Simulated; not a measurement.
CsGdS₂: single-point calculation (part 1 of 4)

System: CsGdS₂ (slab, 8 atoms in the cell).
Method: DFT PBE, scalar-relativistic, plane waves, PAW, spin-polarised.

It belongs to a series of runs on one base structure; here: field: 1.5. Figures and captions count atoms from 1; the log counts them from 0 in places.

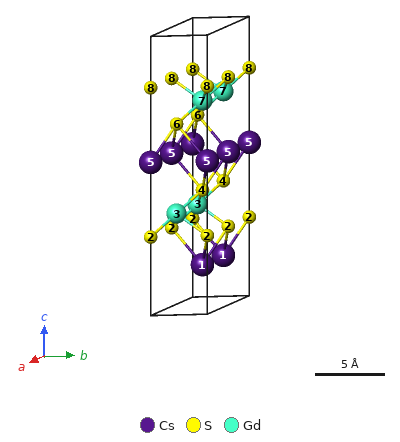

Fig. 1: The structure (ball-and-stick view of the 2 × 1 repeat of the cell, with the vacuum cut short, seen slightly off an axis; atoms are numbered from 1 in the order of the input). An atom can appear more than once, as a periodic image.

### Input
```yaml
crystal:
  lattice:
    - [4.1582135491, 0.0, 0.0]
    - [-2.0791067745, 3.6011185679, 0.0]
    - [0.0, 0.0, 28.5497898044]
  atoms:
    - { symbol: Cs, position: [0.3333333333, 0.6666666667, 0.2626989569] }
    - { symbol: S, position: [0.0, 0.0, 0.3523126089] }
    - { symbol: Gd, position: [0.6666666667, 0.3333333333, 0.4037528914], spin: 7.59 }
    - { symbol: S, position: [0.3333333333, 0.6666666667, 0.455193174] }
    - { symbol: Cs, position: [0.0, 0.0, 0.544806826] }
    - { symbol: S, position: [0.6666666667, 0.3333333333, 0.634420478] }
    - { symbol: Gd, position: [0.3333333333, 0.6666666667, 0.6858607606], spin: 7.59 }
    - { symbol: S, position: [0.0, 0.0, 0.7373010431] }
basis:
  ecutwfc: 420
kpoints:
  mp_grid: { grid: [9, 9, 1] }
hamiltonian:
  xc: pbe
scf:
  occupations: { method: gaussian, width: 0.05 }
  lower_state_search: "off"
  max_iter: 93
output:
  forces: true
  stress: true
  eigenvalues: true
  populations: true
magnetization:
  spin_polarized: true
efield:
  axis: 3
  dipole_correction: true
  ramp_width: 0.04
  amplitude: 1.5
```

Run on 2 threads of AMD EPYC (Zen 5), 16 GiB of memory available, shared host.

Run as:
```bash
dft run input.yaml --threads 2 --pin off --max-ram 5632MiB --backend cpu --events-out ev --progress --plain --runs-dir out
```

### What the program printed
```
Gd: projections on atomic orbitals take those of the free atom [Kr 4d10] 4f7 5s2 5p6 5d1 6s2, of charge +0.00 (hamiltonian.pseudopotentials.projection_atoms); the dataset's partial waves leave at most 2.5e-4 of an orbital's norm unspanned inside its sphere
Engine: dft, x86_64-unknown-linux-gnu
Pseudopotentials: kind: paw
Pseudopotential: Cs, paw, valence charge 9, recommended cutoff 420 eV (normal), Cs.paw
Pseudopotential: S, paw, valence charge 6, recommended cutoff 420 eV (normal), S.paw
Pseudopotential: Gd, paw, valence charge 18, recommended cutoff 420 eV (normal), Gd.paw
Functional definition: PBE
  parameter kappa = 0.804
  parameter beta = 0.06672455060314922
  exchange = pbe_x(kappa = kappa, mu = beta*pi^2/3)
  correlation = pbe_c(beta = beta)
Crystal: 8 atoms, lattice volume = 427.511 Å³
Basis set: ecut = 420 eV, 8237 PW (Γ), exchange–correlation on 60×60×384 points (8 copies of the dense FFT grid, shifted against one another)
Bands: 56, of which v1, the nominal top of the filled ones, is band 39 counted from 1 (38 counted from 0)
Symmetry: 6 space group operations
k-points: 12 of 81 (time reversal used)
Non-local potential: Cs, projectors of the file, l = 0: 3, l = 1: 2, l = 2: 2, l = 3: 2
Non-local potential: S, projectors of the file, l = 0: 2, l = 1: 2, l = 2: 2
Non-local potential: Gd, projectors of the file, l = 0: 3, l = 1: 2, l = 2: 2, l = 3: 3
PAW form: soft (Blöchl's): semilocal exchange-correlation on the pseudo side does not see the compensation charge
PAW one-centre angular grid: Cs, 194 points (default); XC on 64 Gauss nodes
PAW one-centre angular grid: S, 110 points (default); XC on 64 Gauss nodes
PAW one-centre angular grid: Gd, 590 points (default); XC on 64 Gauss nodes
Initial density: superposition of atomic densities (neutral atoms: chi_scale 0, normalization atom, screened)
Starting moments: Σ|m| = 15.18 μB on 2 of 8 sites
Initial wavefunctions: pseudopotential atomic-orbital guess
Functional: x = pbe(κ = 0.804, μ = 0.2195149727645171), c = pbe(β = 0.06672455060314922)
```

Timing: the PBE single point behind this (8 atoms in its input) took 46 s (wall time) on 2 threads of AMD EPYC 9R45 (Zen 5). The machine was shared, so the time is rough. The program was a development build.
